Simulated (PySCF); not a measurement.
Run report: SiPH$_{2}$O$_{4}$F, geometry relaxation

The run: geometry relaxation of SiPH$_{2}$O$_{4}$F, multiplicity 3. Method and program: PBE0-D3(BJ)/def2-SVP geometry optimisation, gas phase (PySCF 2.14.0).

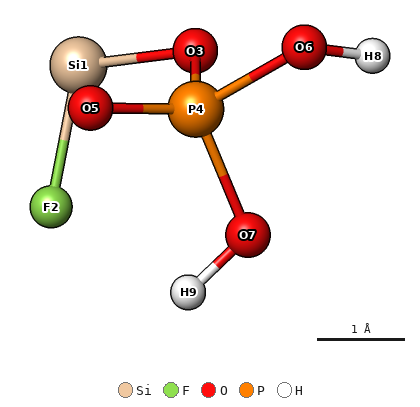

*The structure as given in the input (ball-and-stick view, seen at a tilt; atoms are numbered from 1 in the order of the input).*

Bond lengths as drawn: F–Si 1.67 Å, H–O 0.94 to 0.96 Å, O–P 1.41 to 1.62 Å and O–Si 1.64 Å.

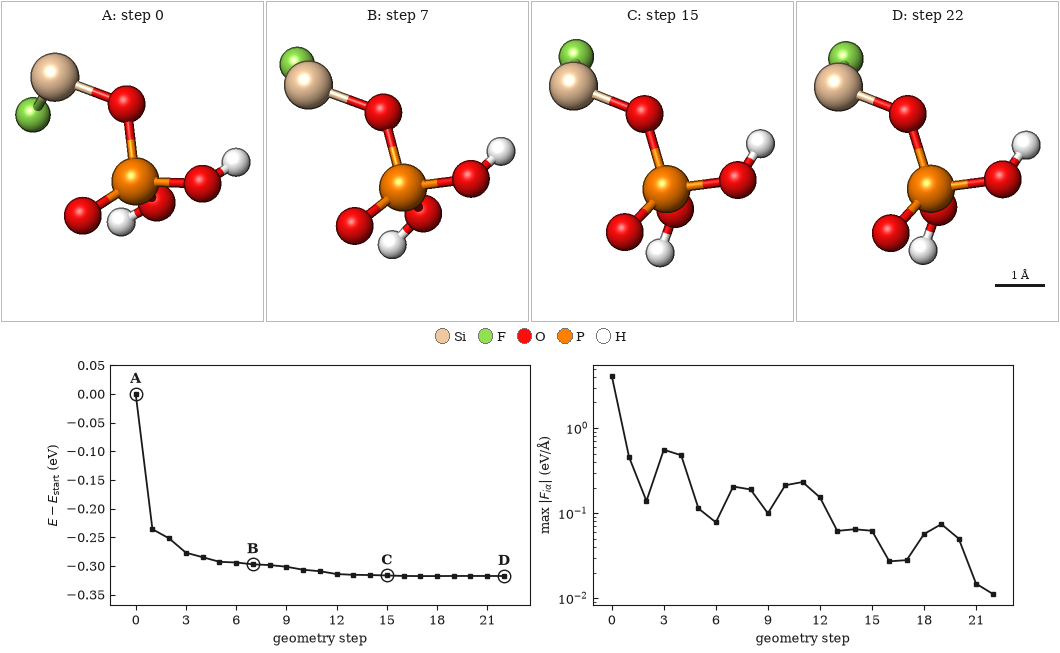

*Frames of the relaxation (ball-and-stick view, seen at a tilt) above the curves, on which the letters mark them (steps are counted from 0).*

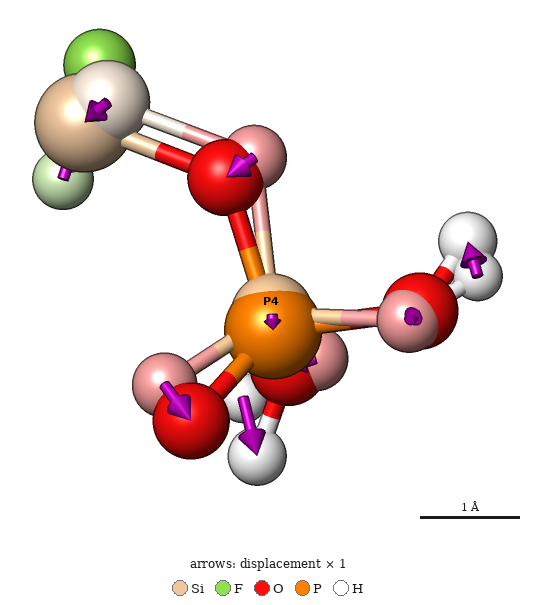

*Start (faint) and end (solid) with the displacements as pink arrows, at true length (ball-and-stick view, seen at a tilt). The two geometries are laid on each other by the best rigid fit.*

The atom that moves furthest after the best rigid fit is F2 (1.24 Å). Largest moves by element: F 1.24 Å, H 0.67 Å, O 0.53 Å, Si 0.34 Å, P 0.16 Å. Among the contacts that change: P4–O5 1.414 → 1.467 Å, Si1–F2 1.673 → 1.629 Å, Si1–O3 1.643 → 1.686 Å, O6–H8 0.942 → 0.966 Å. Among the angles that change: Si1–O3–P4 117.8° → 126.5°, F2–Si1–O3 107.7° → 114.8°, O6–P4–O7 101.3° → 105.8°. After 22 geometry steps the energy has fallen by 0.317 eV. The largest force component goes from 4.1 to 0.011 eV/Å. (Atoms are counted from 1 in the order of the input.)

The input that produced these results follows, with the program's output.

**Input file**
```
{"job": {"xc": "PBE0", "basis": "def2-SVP", "d3": "d3bj", "grid": 2, "kind": "geom", "shake": 0.01}, "charge": 0, "multiplicity": 3}
Si     1.286848     0.061520    -1.939190
F      0.792938     1.659441    -1.925619
O      0.287569    -0.779130    -0.942913
P      0.147956    -0.275484     0.587039
O      1.311655     0.241033     1.203299
O     -0.546806    -1.536369     1.249568
O     -1.094779     0.742149     0.467992
H     -1.347120    -1.789437     0.822541
H     -0.794014     1.653130     0.468734
```

The first line tells a small driver script what to run in PySCF; the rest is the geometry in Å.

Launched with:
```bash
OMP_NUM_THREADS=1 python <driver script> task.json out
```

**The program's output**
```
step   0  E = -1031.67634006  max force = 0.080267
step   1  E = -1031.68500715  max force = 0.008838
step   2  E = -1031.68559716  max force = 0.002702
step   3  E = -1031.68651142  max force = 0.010821
step   4  E = -1031.68679975  max force = 0.009323
step   5  E = -1031.68709471  max force = 0.002205
step   6  E = -1031.68713976  max force = 0.001515
step   7  E = -1031.68725581  max force = 0.003994
step   8  E = -1031.68730408  max force = 0.003691
step   9  E = -1031.68740891  max force = 0.001935
step  10  E = -1031.68760397  max force = 0.004136
step  11  E = -1031.68769699  max force = 0.004512
step  12  E = -1031.68787969  max force = 0.002977
step  13  E = -1031.68792739  max force = 0.001201
step  14  E = -1031.68794262  max force = 0.001256
step  15  E = -1031.68796974  max force = 0.001205
step  16  E = -1031.68800049  max force = 0.000526
step  17  E = -1031.68800934  max force = 0.000544
step  18  E = -1031.68800771  max force = 0.001103
step  19  E = -1031.68800232  max force = 0.001442
step  20  E = -1031.68800164  max force = 0.000975
step  21  E = -1031.68800298  max force = 0.000288
step  22  E = -1031.68800441  max force = 0.000215
optimisation converged
```

**Trajectory as extended XYZ (Å, eV, eV/Å), 23 frames, from step=0 to step=22**
```
9
Properties=species:S:1:pos:R:3:forces:R:3 step=0 energy=-28073.34314
Si    1.2869    0.0615   -1.9392    0.3806   1.6587  -0.9802
F     0.7929    1.6594   -1.9256    0.4222  -0.8852  -0.1637
O     0.2876   -0.7791   -0.9429   -0.2718  -0.7660   0.2195
P     0.1480   -0.2755    0.5870   -4.1275  -1.1910  -1.1629
O     1.3117    0.2410    1.2033    3.6277   1.3478   1.7952
O    -0.5468   -1.5364    1.2496    1.1515   0.0852   0.8609
O    -1.0948    0.7421    0.4680   -0.1233  -0.2296   0.0652
H    -1.3471   -1.7894    0.8225   -1.1439  -0.3937  -0.5849
H    -0.7940    1.6531    0.4687    0.0844   0.3739  -0.0491
9
Properties=species:S:1:pos:R:3:forces:R:3 step=1 energy=-28073.57898
Si    1.3043    0.0814   -1.9986    0.0909  -0.0587  -0.0616
F     0.9007    1.6564   -2.1353   -0.0215   0.0812  -0.0681
O     0.2947   -0.7409   -0.9336    0.0014   0.0741   0.1255
P     0.1135   -0.2744    0.6220   -0.4545  -0.1368  -0.2774
O     1.3177    0.2424    1.2686    0.4191   0.0996   0.2071
O    -0.5563   -1.5622    1.2677    0.0712  -0.0724   0.0909
O    -1.1293    0.7431    0.5247   -0.0383   0.0282   0.0189
H    -1.3728   -1.8299    0.8299   -0.0630  -0.0421  -0.0317
H    -0.8282    1.6609    0.5460   -0.0054   0.0270  -0.0037
9
Properties=species:S:1:pos:R:3:forces:R:3 step=2 energy=-28073.59504
Si    1.3368    0.0965   -1.9861   -0.0108  -0.0174   0.0263
F     0.8710    1.6379   -2.2632    0.0118  -0.0121  -0.0676
O     0.3104   -0.7109   -0.9206   -0.0140   0.1367   0.0388
P     0.1082   -0.2716    0.6400   -0.1242  -0.1191  -0.1270
O     1.3161    0.2176    1.3103    0.1389   0.0604   0.0981
O    -0.5634   -1.5769    1.2530   -0.0161   0.0008   0.0260
O    -1.1305    0.7545    0.5560    0.0194  -0.0317   0.0040
H    -1.3761   -1.8418    0.8036   -0.0016  -0.0156  -0.0052
H    -0.8282    1.6716    0.5985   -0.0034  -0.0021   0.0065
9
Properties=species:S:1:pos:R:3:forces:R:3 step=3 energy=-28073.61991
Si    1.4186    0.1772   -1.9508   -0.1730   0.0157   0.1587
F     0.8172    1.4856   -2.7300    0.0301  -0.1483   0.0620
O     0.3543   -0.5776   -0.8747   -0.0022   0.1985  -0.1387
P     0.0989   -0.2562    0.7045    0.5564  -0.0683   0.3143
O     1.2992    0.1548    1.4604   -0.5134  -0.0768  -0.2977
O    -0.5850   -1.6120    1.1946   -0.1007   0.1052  -0.1109
O    -1.1374    0.7763    0.6777    0.0807  -0.0248  -0.0548
H    -1.3793   -1.8589    0.6986    0.1227   0.0490   0.0435
H    -0.8421    1.6876    0.8110   -0.0005  -0.0503   0.0236
9
Properties=species:S:1:pos:R:3:forces:R:3 step=4 energy=-28073.62776
Si    1.4354    0.2339   -1.9209   -0.0992   0.0116   0.1070
F     0.7809    1.4024   -2.8594    0.0111  -0.0961   0.0696
O     0.3692   -0.5290   -0.8586   -0.0112   0.0863  -0.1388
P     0.1003   -0.2547    0.7243    0.4794  -0.0080   0.2771
O     1.2906    0.1354    1.5039   -0.4354  -0.0696  -0.2670
O    -0.5903   -1.6228    1.1653   -0.0683   0.1020  -0.0666
O    -1.1323    0.7814    0.7100    0.0447  -0.0132  -0.0335
H    -1.3727   -1.8557    0.6461    0.0774   0.0255   0.0224
H    -0.8367    1.6860    0.8809    0.0016  -0.0384   0.0297
9
Properties=species:S:1:pos:R:3:forces:R:3 step=5 energy=-28073.63579
Si    1.4430    0.2963   -1.8788    0.0703   0.0453  -0.0184
F     0.7295    1.3250   -2.9235   -0.0009   0.0193  -0.0178
O     0.3820   -0.5017   -0.8519   -0.0536  -0.1134  -0.0224
P     0.1070   -0.2580    0.7317    0.0103   0.0590   0.0315
O     1.2814    0.1268    1.5233    0.0165  -0.0096   0.0029
O    -0.5959   -1.6259    1.1384    0.0097  -0.0036   0.0399
O    -1.1199    0.7829    0.7222   -0.0209   0.0273  -0.0216
H    -1.3615   -1.8447    0.5931   -0.0260  -0.0263  -0.0289
H    -0.8214    1.6762    0.9369   -0.0055   0.0021   0.0348
9
Properties=species:S:1:pos:R:3:forces:R:3 step=6 energy=-28073.63701
Si    1.4503    0.2984   -1.8725    0.0526   0.0374  -0.0130
F     0.7436    1.3234   -2.9257    0.0019   0.0139  -0.0102
O     0.3820   -0.5043   -0.8546   -0.0553  -0.0779   0.0041
P     0.1037   -0.2567    0.7290   -0.0390   0.0270  -0.0031
O     1.2770    0.1266    1.5221    0.0499   0.0086   0.0233
O    -0.6007   -1.6240    1.1362   -0.0007  -0.0115   0.0260
O    -1.1227    0.7855    0.7200    0.0012   0.0203  -0.0388
H    -1.3626   -1.8476    0.5868   -0.0079  -0.0161  -0.0191
H    -0.8262    1.6756    0.9502   -0.0027  -0.0017   0.0309
9
Properties=species:S:1:pos:R:3:forces:R:3 step=7 energy=-28073.64017
Si    1.4881    0.2987   -1.8283   -0.0449  -0.0127   0.0053
F     0.8244    1.3474   -2.8875    0.0164  -0.0190   0.0141
O     0.3773   -0.5333   -0.8686   -0.0054   0.0704   0.0746
P     0.0823   -0.2561    0.7119   -0.2054  -0.0836  -0.1775
O     1.2502    0.1256    1.5106    0.1541   0.0535   0.1265
O    -0.6360   -1.6146    1.1294   -0.0213  -0.0082  -0.0057
O    -1.1300    0.8043    0.6785    0.0548  -0.0112  -0.0622
H    -1.3711   -1.8667    0.5545    0.0458   0.0245   0.0077
H    -0.8409    1.6717    0.9910    0.0059  -0.0139   0.0172
9
Properties=species:S:1:pos:R:3:forces:R:3 step=8 energy=-28073.64148
Si    1.5157    0.3216   -1.7885   -0.0536  -0.0352   0.0044
F     0.8786    1.3088   -2.9202   -0.0043  -0.0066   0.0251
O     0.3827   -0.5280   -0.8660    0.0189   0.1111   0.0993
P     0.0662   -0.2518    0.7110   -0.1776  -0.1070  -0.1898
O     1.2235    0.1153    1.5330    0.1285   0.0520   0.1037
O    -0.6667   -1.6084    1.1101   -0.0272  -0.0147  -0.0027
O    -1.1311    0.8246    0.6612    0.0638  -0.0091  -0.0651
H    -1.3720   -1.8709    0.5036    0.0456   0.0242   0.0108
H    -0.8527    1.6655    1.0473    0.0059  -0.0148   0.0142
9
Properties=species:S:1:pos:R:3:forces:R:3 step=9 energy=-28073.64434
Si    1.5365    0.3322   -1.7567   -0.0649  -0.0419  -0.0086
F     0.9097    1.3052   -2.9059   -0.0041  -0.0043   0.0193
O     0.3933   -0.5361   -0.8622    0.0570   0.0913   0.0852
P     0.0542   -0.2541    0.7074   -0.0605  -0.0604  -0.0995
O     1.1980    0.1010    1.5567    0.0369   0.0132   0.0312
O    -0.7022   -1.6010    1.0963   -0.0161  -0.0131  -0.0007
O    -1.1184    0.8455    0.6233    0.0360   0.0152  -0.0440
H    -1.3737   -1.8731    0.4572    0.0200   0.0089   0.0010
H    -0.8532    1.6572    1.0754   -0.0043  -0.0090   0.0161
9
Properties=species:S:1:pos:R:3:forces:R:3 step=10 energy=-28073.64964
Si    1.5799    0.3622   -1.6909   -0.0472  -0.0366  -0.0415
F     0.9589    1.2705   -2.8931   -0.0051   0.0104  -0.0096
O     0.4361   -0.5463   -0.8376    0.1178   0.0100  -0.0082
P     0.0319   -0.2571    0.7081    0.2127   0.0475   0.1795
O     1.1313    0.0506    1.6390   -0.1803  -0.0761  -0.1515
O    -0.7960   -1.5761    1.0467   -0.0009   0.0009   0.0327
O    -1.0609    0.9102    0.5386   -0.0406   0.0447   0.0155
H    -1.3687   -1.8659    0.3258   -0.0297  -0.0169  -0.0276
H    -0.8683    1.6289    1.1549   -0.0267   0.0160   0.0106
9
Properties=species:S:1:pos:R:3:forces:R:3 step=11 energy=-28073.65217
Si    1.5723    0.3654   -1.7105   -0.0326  -0.0147  -0.0303
F     0.9230    1.2503   -2.9150   -0.0054   0.0095  -0.0070
O     0.4525   -0.5379   -0.8255    0.1019  -0.0482  -0.0380
P     0.0394   -0.2570    0.7178    0.2184   0.0832   0.2320
O     1.1303    0.0418    1.6615   -0.1909  -0.0697  -0.1774
O    -0.7955   -1.5751    1.0430    0.0047   0.0030   0.0177
O    -1.0505    0.9128    0.5436   -0.0364   0.0588   0.0219
H    -1.3641   -1.8554    0.3152   -0.0360  -0.0248  -0.0268
H    -0.8632    1.6319    1.1613   -0.0236   0.0028   0.0079
9
Properties=species:S:1:pos:R:3:forces:R:3 step=12 energy=-28073.65715
Si    1.5640    0.3585   -1.7452   -0.0077   0.0321  -0.0161
F     0.8395    1.2044   -2.9341    0.0084   0.0061  -0.0114
O     0.5075   -0.5434   -0.7929    0.0504  -0.0868  -0.0363
P     0.0562   -0.2537    0.7369    0.0503   0.0760   0.1531
O     1.1139    0.0141    1.7220   -0.0738  -0.0297  -0.0936
O    -0.8192   -1.5557    1.0245   -0.0004  -0.0021   0.0057
O    -1.0016    0.9422    0.5268   -0.0037   0.0305   0.0012
H    -1.3557   -1.8248    0.2680   -0.0211  -0.0140  -0.0026
H    -0.8604    1.6352    1.1853   -0.0025  -0.0120   0.0000
9
Properties=species:S:1:pos:R:3:forces:R:3 step=13 energy=-28073.65844
Si    1.5752    0.3664   -1.7367   -0.0011   0.0271  -0.0036
F     0.8270    1.1654   -2.9430    0.0107   0.0052   0.0044
O     0.5493   -0.5541   -0.7690    0.0230  -0.0618  -0.0100
P     0.0568   -0.2521    0.7461   -0.0169   0.0468   0.0521
O     1.0818   -0.0171    1.7707   -0.0048  -0.0155  -0.0276
O    -0.8638   -1.5314    1.0009    0.0034   0.0013  -0.0124
O    -0.9512    0.9800    0.4958   -0.0076  -0.0048  -0.0073
H    -1.3548   -1.8055    0.2154   -0.0137   0.0012   0.0119
H    -0.8760    1.6252    1.2112    0.0071   0.0005  -0.0075
9
Properties=species:S:1:pos:R:3:forces:R:3 step=14 energy=-28073.65886
Si    1.5815    0.3463   -1.7348   -0.0277   0.0068   0.0226
F     0.8292    1.1920   -2.9065    0.0108  -0.0054  -0.0106
O     0.5577   -0.5809   -0.7678   -0.0070  -0.0050   0.0172
P     0.0564   -0.2545    0.7422   -0.0577  -0.0101  -0.0646
O     1.0798   -0.0181    1.7660    0.0467   0.0115   0.0582
O    -0.8776   -1.5219    1.0105    0.0125   0.0071  -0.0270
O    -0.9400    0.9832    0.4703    0.0118  -0.0232  -0.0105
H    -1.3731   -1.8027    0.2298   -0.0004   0.0165   0.0206
H    -0.8696    1.6334    1.1817    0.0110   0.0018  -0.0059
9
Properties=species:S:1:pos:R:3:forces:R:3 step=15 energy=-28073.65960
Si    1.5800    0.3521   -1.7264   -0.0135   0.0033   0.0085
F     0.8329    1.1820   -2.9128    0.0058  -0.0093   0.0017
O     0.5583   -0.5848   -0.7662   -0.0022  -0.0040   0.0112
P     0.0558   -0.2552    0.7427   -0.0388  -0.0186  -0.0620
O     1.0801   -0.0168    1.7654    0.0294   0.0112   0.0491
O    -0.8792   -1.5208    1.0140    0.0136   0.0022  -0.0128
O    -0.9398    0.9817    0.4662    0.0050  -0.0061   0.0003
H    -1.3815   -1.7991    0.2371   -0.0040   0.0148   0.0099
H    -0.8623    1.6378    1.1714    0.0047   0.0065  -0.0059
9
Properties=species:S:1:pos:R:3:forces:R:3 step=16 energy=-28073.66043
Si    1.5800    0.3503   -1.7076    0.0271  -0.0015  -0.0177
F     0.8264    1.1425   -2.9153   -0.0042  -0.0068   0.0153
O     0.5793   -0.6098   -0.7486   -0.0007   0.0020   0.0015
P     0.0562   -0.2565    0.7477    0.0103  -0.0247  -0.0215
O     1.0669   -0.0203    1.7853   -0.0079   0.0085   0.0101
O    -0.9002   -1.5046    1.0188    0.0035  -0.0127   0.0180
O    -0.9159    0.9902    0.4362   -0.0102   0.0228   0.0144
H    -1.4112   -1.7726    0.2446   -0.0155   0.0055  -0.0127
H    -0.8373    1.6577    1.1305   -0.0024   0.0070  -0.0074
9
Properties=species:S:1:pos:R:3:forces:R:3 step=17 energy=-28073.66067
Si    1.5834    0.3346   -1.7042    0.0267  -0.0039  -0.0150
F     0.8193    1.1277   -2.9047   -0.0010  -0.0094   0.0108
O     0.5924   -0.6284   -0.7379   -0.0046   0.0068   0.0020
P     0.0569   -0.2574    0.7500    0.0280  -0.0133   0.0067
O     1.0585   -0.0193    1.7964   -0.0227   0.0015  -0.0130
O    -0.9132   -1.4941    1.0240    0.0007  -0.0107   0.0144
O    -0.9017    0.9944    0.4162   -0.0118   0.0229   0.0096
H    -1.4331   -1.7540    0.2529   -0.0135   0.0040  -0.0125
H    -0.8182    1.6734    1.0987   -0.0018   0.0022  -0.0030
9
Properties=species:S:1:pos:R:3:forces:R:3 step=18 energy=-28073.66063
Si    1.6007    0.3061   -1.6927    0.0196  -0.0146  -0.0020
F     0.8272    1.0880   -2.8942    0.0024  -0.0035   0.0028
O     0.6161   -0.6537   -0.7158   -0.0079   0.0207  -0.0016
P     0.0530   -0.2560    0.7549    0.0493   0.0096   0.0567
O     1.0324   -0.0228    1.8238   -0.0359  -0.0108  -0.0465
O    -0.9457   -1.4717    1.0213   -0.0087  -0.0016   0.0004
O    -0.8736    1.0103    0.3844   -0.0140  -0.0009  -0.0055
H    -1.4683   -1.7176    0.2473   -0.0076   0.0023  -0.0064
H    -0.7978    1.6943    1.0626    0.0027  -0.0012   0.0022
9
Properties=species:S:1:pos:R:3:forces:R:3 step=19 energy=-28073.66048
Si    1.6245    0.2691   -1.6836   -0.0081  -0.0210   0.0195
F     0.8562    1.0584   -2.8834    0.0094  -0.0019  -0.0076
O     0.6256   -0.6710   -0.7012   -0.0005   0.0272  -0.0099
P     0.0458   -0.2531    0.7571    0.0410   0.0242   0.0742
O     1.0121   -0.0206    1.8382   -0.0353  -0.0173  -0.0559
O    -0.9717   -1.4542    1.0204   -0.0118   0.0076  -0.0155
O    -0.8628    1.0204    0.3639   -0.0031  -0.0185  -0.0171
H    -1.5031   -1.6850    0.2473    0.0036   0.0029   0.0059
H    -0.7823    1.7129    1.0328    0.0049  -0.0032   0.0063
9
Properties=species:S:1:pos:R:3:forces:R:3 step=20 energy=-28073.66047
Si    1.6457    0.2465   -1.6719   -0.0212  -0.0209   0.0251
F     0.8943    1.0362   -2.8820    0.0104   0.0026  -0.0094
O     0.6260   -0.6755   -0.6938    0.0056   0.0222  -0.0149
P     0.0372   -0.2496    0.7581    0.0155   0.0192   0.0501
O     0.9965   -0.0219    1.8458   -0.0182  -0.0125  -0.0326
O    -0.9917   -1.4426    1.0150   -0.0091   0.0113  -0.0170
O    -0.8599    1.0292    0.3554    0.0062  -0.0233  -0.0140
H    -1.5223   -1.6663    0.2391    0.0067   0.0026   0.0097
H    -0.7815    1.7208    1.0256    0.0043  -0.0012   0.0029
9
Properties=species:S:1:pos:R:3:forces:R:3 step=21 energy=-28073.66050
Si    1.6523    0.2381   -1.6666   -0.0136  -0.0122   0.0148
F     0.9111    1.0300   -2.8819    0.0084   0.0006  -0.0048
O     0.6241   -0.6766   -0.6916    0.0018   0.0111  -0.0148
P     0.0336   -0.2482    0.7588   -0.0046  -0.0009   0.0099
O     0.9921   -0.0235    1.8470    0.0003  -0.0007  -0.0009
O    -0.9995   -1.4379    1.0138   -0.0051   0.0076  -0.0059
O    -0.8596    1.0319    0.3524    0.0082  -0.0094  -0.0020
H    -1.5289   -1.6603    0.2369    0.0034   0.0018   0.0042
H    -0.7811    1.7234    1.0227    0.0012   0.0020  -0.0006
9
Properties=species:S:1:pos:R:3:forces:R:3 step=22 energy=-28073.66054
Si    1.6511    0.2396   -1.6658   -0.0014  -0.0057   0.0041
F     0.9127    1.0310   -2.8830    0.0057  -0.0012  -0.0003
O     0.6233   -0.6760   -0.6921   -0.0047   0.0021  -0.0087
P     0.0336   -0.2486    0.7591   -0.0089  -0.0063  -0.0077
O     0.9930   -0.0239    1.8462    0.0072   0.0021   0.0111
O    -0.9993   -1.4382    1.0143   -0.0020   0.0038   0.0005
O    -0.8601    1.0308    0.3526    0.0045   0.0032   0.0041
H    -1.5288   -1.6607    0.2377   -0.0001   0.0005  -0.0005
H    -0.7813    1.7229    1.0223   -0.0003   0.0016  -0.0025
```

**Results in brief**

- outcome: converged
- total energy: −1031.688004 hartree
- ⟨S²⟩: 2.002
- dipole moment: 1.86 D
- point group: C1
- hardware: 1 CPU thread, shared host
- wall time: 4.6 min
- peak memory: 0.64 GiB

Hardware used: one thread of Arm Neoverse V2. The machine was shared with other jobs.
